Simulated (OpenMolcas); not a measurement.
InCNF2 (SMILES N#[C][In]([F])[F]): the HOMO–LUMO gap, rung by rung

InCNF2: 5 atoms, total charge 0, spin state singlet. SMILES: `N#[C][In]([F])[F]`. The coordinates come from a PBE0-D4/def2-TZVP relaxation.

```jsonl
{"atom": "N", "x (Å)": "1.2980", "y (Å)": "-1.5922", "z (Å)": "1.5896"}
{"atom": "C", "x (Å)": "0.7249", "y (Å)": "-0.8903", "z (Å)": "0.8786"}
{"atom": "In", "x (Å)": "-0.3060", "y (Å)": "0.3723", "z (Å)": "-0.4003"}
{"atom": "F", "x (Å)": "-1.8721", "y (Å)": "-0.1548", "z (Å)": "-1.3755"}
{"atom": "F", "x (Å)": "0.2051", "y (Å)": "2.1914", "z (Å)": "-0.7337"}
```

Each level gives the HOMO–LUMO gap (eV). The values are calculated.

```
                            level             kind     program  value (eV)  CPU time
  BLYP/def2-SVPD (core potential)              GGA  OpenMolcas        5.12      81 s
   PBE/def2-SVPD (core potential)              GGA  OpenMolcas        5.21      75 s
revPBE/def2-SVPD (core potential)              GGA  OpenMolcas        5.26      80 s
r2SCAN/def2-SVPD (core potential)         meta-GGA  OpenMolcas        5.91      90 s
 BHLYP/def2-SVPD (core potential)    global hybrid  OpenMolcas       10.01      60 s
M06-2X/def2-SVPD (core potential)  hybrid meta-GGA  OpenMolcas       10.08      82 s
  PBE0/def2-SVPD (core potential)    global hybrid  OpenMolcas        7.96      63 s
B2PLYP/def2-SVPD (core potential)    double hybrid  OpenMolcas       10.27      50 s
```

The values span 5.12 to 10.27 eV. Orbital gaps aren't excitation energies, and those of double hybrids come from the SCF part alone; they tend to grow with the share of exact exchange. CPU times are rough (shared hosts): they show what a rung costs within a factor of a few.

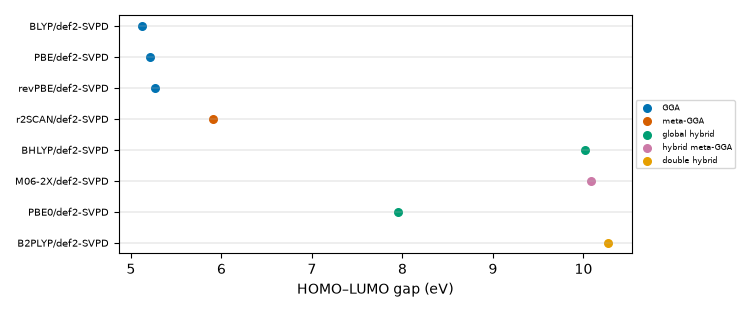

The values of the table, level by level.

Run times: 8 timed runs behind this (inputs of 5 atoms) took 50 to 90 s of wall time each (median 77 s), on one thread of Intel Xeon Platinum 8259CL (Skylake/Cascade Lake). Launch command of the longest: `pymolcas job.input > job.log`. The machines were shared with other jobs, which can slow a run.
